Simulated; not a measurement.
# Single-point calculation of CuMo

- system: CuMo (P6₃/mmc, 4 atoms in the cell)
- method: DFT, revPBE, plane waves, PAW, no spin polarisation

The structure was made by a generator, so it may or may not be a known phase.

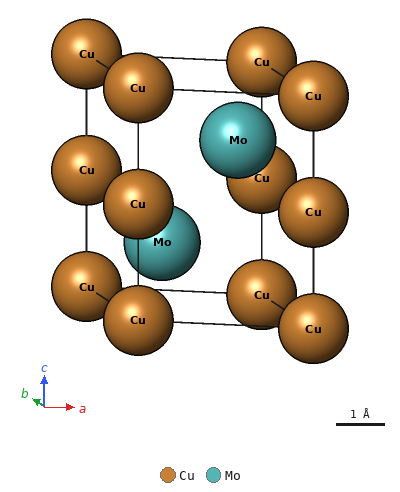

The input geometry (spheres-only view of the cell of the calculation, seen slightly off an axis).

**Input**
```yaml
crystal:
  lattice:
    - [3.7808837827, 0.0, 0.0]
    - [-1.8904418913, 3.2743414046, 0.0]
    - [0.0, 0.0, 4.9830282446]
  atoms:
    - { symbol: Cu, position: [0.0, 0.0, 0.0] }
    - { symbol: Cu, position: [0.0, 0.0, 0.5] }
    - { symbol: Mo, position: [0.3333333333, 0.6666666667, 0.25] }
    - { symbol: Mo, position: [0.6666666667, 0.3333333333, 0.75] }
kpoints:
  mp_grid: { grid: [12, 12, 10] }
hamiltonian:
  xc: revpbe
scf:
  occupations: { method: gaussian, width: 0.1 }
output:
  forces: true
  eigenvalues: true
  stress: true
```

Run on 1 thread of Arm Neoverse V2, 24 GiB of memory available, shared host.

Run as:
```bash
dft run input.yaml --threads 1 --pin off --max-ram 2560MiB --backend cpu --events-out ev --progress --plain --runs-dir out
```

**What the program printed**
```
Engine: dft, aarch64-unknown-linux-gnu
Pseudopotentials: kind: paw
Pseudopotential: Cu, paw, valence charge 19, recommended cutoff 420 eV (normal), Cu.paw
Pseudopotential: Mo, paw, valence charge 14, recommended cutoff 420 eV (normal), Mo.paw
Functional definition: revPBE
  parameter kappa = 1.245
  parameter beta = 0.06672455060314922
  exchange = pbe_x(kappa = kappa, mu = beta*pi^2/3)
  correlation = pbe_c(beta = beta)
Crystal: 4 atoms, lattice volume = 61.689 Å³
Basis set: ecut = 420 eV, 1229 PW (Γ), exchange–correlation on 54×54×72 points (8 copies of the dense FFT grid, shifted against one another)
Bands: 40, of which v1, the nominal top of the filled ones, is band 33 counted from 1 (32 counted from 0)
Symmetry: 24 space group operations
Space group: P63/mmc (ITA 194), of the structure as read, at distance tolerance 4.0e-5 Å
k-points: 114 of 1440
Non-local potential: Cu, projectors of the file, l = 0: 3, l = 1: 2, l = 2: 3, l = 3: 1
Non-local potential: Mo, projectors of the file, l = 0: 3, l = 1: 2, l = 2: 2, l = 3: 1
PAW form: soft (Blöchl's): semilocal exchange-correlation on the pseudo side does not see the compensation charge
PAW frozen core: Cu, regenerated for the run's functional, and the local potential with it (the file was generated under x = pbe(κ = 0.804, μ = 0.2195149727645171), c = pbe(β = 0.06672455060314922))
PAW frozen core: Mo, regenerated for the run's functional, and the local potential with it (the file was generated under x = pbe(κ = 0.804, μ = 0.2195149727645171), c = pbe(β = 0.06672455060314922))
PAW one-centre angular grid: Cu, 590 points (default); XC on 64 Gauss nodes
PAW one-centre angular grid: Mo, 590 points (default); XC on 64 Gauss nodes
Initial density: superposition of atomic densities (neutral atoms: chi_scale 0, normalization atom), corrected by the library's trained network
Initial wavefunctions: pseudopotential atomic-orbital guess
Functional: x = revpbe(κ = 1.245, μ = 0.2195149727645171), c = pbe(β = 0.06672455060314922)
SCF iter   1: F=—  HF=-23175.711287 eV  |F-HF|=—  |Δ(HF+E_count)|=         —  Δρ=1.17e-2  dr2=5.21e-2  ethr=1.77e-3  ⟨swp⟩=5.3  Hψ=15347  notcnv=0
preconditioner: auto → Kerker (q_TF=auto, 2.759 Å⁻¹)  [metal: Δε(μ)=0.006 eV  Ē_g=5.355 eV  σ=0.100 eV  W_gap=0.03  n_scr=22 (ndim 8)  ℏωp=27.6 eV  f_vac=0.000  D(μ)=5.03/eV (n_scr^D=60)]
SCF iter   2: F=—  HF=-23175.706267 eV  |F-HF|=—  |Δ(HF+E_count)|=   5.02e-3  Δρ=2.84e-3  dr2=4.40e-3  ethr=7.89e-5  ⟨swp⟩=2.0  Hψ=7340  notcnv=0
SCF iter   3: F=—  HF=-23175.705470 eV  |F-HF|=—  |Δ(HF+E_count)|=   7.97e-4  Δρ=1.99e-3  dr2=2.12e-3  ethr=6.67e-6  ⟨swp⟩=2.2  Hψ=6687  notcnv=0
SCF iter   4: F=—  HF=-23175.705189 eV  |F-HF|=—  |Δ(HF+E_count)|=   2.82e-4  Δρ=5.42e-4  dr2=2.79e-4  ethr=3.21e-6  ⟨swp⟩=2.0  Hψ=6230  notcnv=0
SCF iter   5: F=—  HF=-23175.705152 eV  |F-HF|=—  |Δ(HF+E_count)|=   3.65e-5  Δρ=1.54e-4  dr2=1.55e-5  ethr=4.23e-7  ⟨swp⟩=2.0  Hψ=6216  notcnv=0
SCF iter   6: F=—  HF=-23175.705155 eV  |F-HF|=—  |Δ(HF+E_count)|=   2.86e-6  Δρ=4.73e-5  dr2=1.02e-6  ethr=2.35e-8  ⟨swp⟩=2.0  Hψ=5992  notcnv=0
SCF iter   7: F=—  HF=-23175.705155 eV  |F-HF|=—  |Δ(HF+E_count)|=   4.62e-9  Δρ=1.23e-5  dr2=8.62e-8  ethr=1.52e-10  ⟨swp⟩=6.2  Hψ=19785  notcnv=0
SCF iter   8: F=-23175.705155 eV  HF=-23175.705155 eV  |F-HF|=7.09e-9  |Δ(HF+E_count)|=   1.84e-8  Δρ=4.32e-6  dr2=1.35e-8  ethr=1.31e-10  ⟨swp⟩=4.0  Hψ=14138  notcnv=0
SCF 1 converged in 8 iterations: F = -23175.705155 eV  dr2 = 1.35e-8
  greatest PAW one-centre occupation: 1.000 electrons in one spin orbital (limit 2), on the Cu atom at site 1 (counted from 0), in its partial waves of l = 0
SCF converged after 8 iterations
Free energy (F): -23175.705155 eV
Harris-Foulkes:  -23175.705155 eV  (|F-HF|=7.09e-9)
Internal energy: -23175.679024 eV  (E = F + TS)
E sigma→0 (E₀):  -23175.692090 eV
Entropy (-TS):   -0.026131 eV (-6.533 meV/atom)
Fermi energy:    16.624259 eV
--- Per-component energies (eV) ---
  E_band       = -973.285337
  E_kinetic    = 1474.847360
  E_local      = -11381.169645  (includes V_loc(G=0)·N_el)
  E_nonlocal   = 1047.631497
  E_hartree    = 4866.160509
  E_xc         = -545.148617
  E_vxc        = -687.176483  (∫ρ·V_xc dr)
  E_paw        = -9729.359111  (= ΣΔE_a)
  E_vpaw       = -1159.737122  (= ΣTr[D̂ρ^β])
  E_aug_tail   = 0.000658  (compensation charges beyond the density's cutoff)
  E_ewald      = -8908.450593
  E_core_change = -0.191082  (= ΣΔE_core)
  E_smearing   = -0.026131  (= −TS)
  E_closure    = 0.000000  (closes the sum)
  Σ components = -23175.705155   (vs F -23175.705155, Δ=0.00e0)
--- Forces (eV/Å), atoms counted from 1 ---
  atom   1  Cu     0.00000000     0.00000000     0.00000000
  atom   2  Cu     0.00000000     0.00000000     0.00000000
  atom   3  Mo     0.00000000    -0.00000000     0.00000000
  atom   4  Mo    -0.00000000     0.00000000     0.00000000
  max |Σ_I F_I| component: 9.25e-18 eV/Å
--- Stress (GPa, compression-positive) ---
        2.621228       0.000000       0.000000
        0.000000       2.621228       0.000000
        0.000000       0.000000       2.587746
  P = ⅓ Tr σ = 2.6101 GPa (26.101 kbar)
--- Band table (eV; the first three rows and the last of 114) ---
  k-point 0: bands = ["-96.7037", "-96.6972", "-54.0397", "-53.9985", "-53.9985", "-53.9914", "-53.9914", "-53.9640", "-44.4555", "-44.4240", "-18.5719", "-18.5388", "-18.5388", "-18.4699", "-18.4699", "-18.3363", "8.9936", "11.9931", "11.9931", "12.0509", "12.2578", "12.2578", "12.8431", "13.1183", "13.1183", "13.2628", "13.8307", "13.8307", "14.8314", "14.8314", "17.1327", "17.1327", "17.2843", "17.3998", "17.3998", "17.4162", "17.4813", "17.4813", "20.4894", "25.9779"]
  k-point 1: bands = ["-96.7035", "-96.6973", "-54.0379", "-53.9983", "-53.9983", "-53.9916", "-53.9916", "-53.9659", "-44.4547", "-44.4248", "-18.5663", "-18.5371", "-18.5371", "-18.4716", "-18.4716", "-18.3423", "9.0673", "12.0186", "12.0186", "12.0834", "12.2755", "12.2755", "12.7303", "13.0944", "13.0944", "13.2485", "13.7079", "13.7079", "14.9417", "14.9417", "16.8972", "16.8972", "17.0602", "17.3727", "17.4493", "17.4493", "17.7201", "17.7201", "20.9517", "25.8664"]
  k-point 2: bands = ["-96.7030", "-96.6978", "-54.0325", "-53.9978", "-53.9978", "-53.9921", "-53.9921", "-53.9712", "-44.4525", "-44.4270", "-18.5500", "-18.5322", "-18.5322", "-18.4765", "-18.4765", "-18.3595", "9.2857", "12.0944", "12.0944", "12.1779", "12.3279", "12.3279", "12.4046", "13.0255", "13.0255", "13.1908", "13.4436", "13.4436", "15.1677", "15.1677", "16.5769", "16.5769", "16.6889", "17.2465", "17.5928", "17.5928", "18.0329", "18.0329", "22.0350", "25.6339"]
  k-point 113: bands = ["-96.7004", "-96.7004", "-54.0016", "-54.0016", "-53.9956", "-53.9956", "-53.9953", "-53.9953", "-44.4360", "-44.4360", "-18.5846", "-18.5846", "-18.5420", "-18.5420", "-18.4007", "-18.4007", "12.5534", "12.5534", "12.6846", "12.6846", "12.7815", "12.7815", "12.9901", "12.9901", "13.0958", "13.0958", "13.1450", "13.1450", "14.0702", "14.0702", "16.2551", "16.2551", "16.5686", "16.5686", "17.4472", "17.4472", "18.9427", "18.9427", "20.7173", "20.7173"]
```

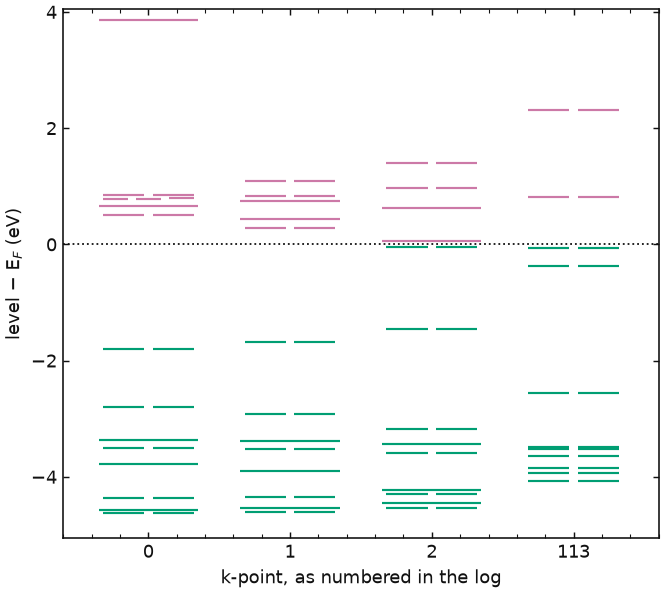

Kohn–Sham levels near the Fermi level (dotted) at the few k-points that the log prints; levels within 0.02 eV of each other stand side by side. The system is metallic on the full mesh.

**Results in brief**

```tsv
quantity	value
outcome	converged
space group (tolerance 0.01 Å)	P6₃/mmc (194)
electrons treated	66
free energy	−23175.7052 eV
Fermi energy	16.624 eV
gap on the k-point mesh	none (metallic)
pressure	2.61 GPa
largest force (length of the vector)	under 0.001 eV/Å
wall time	12 s
peak memory	0.47 GiB
```

**Remarks**

Settings chosen away from the usual ones: hamiltonian.xc set to revpbe (from pbe); basis.ecutwfc removed.
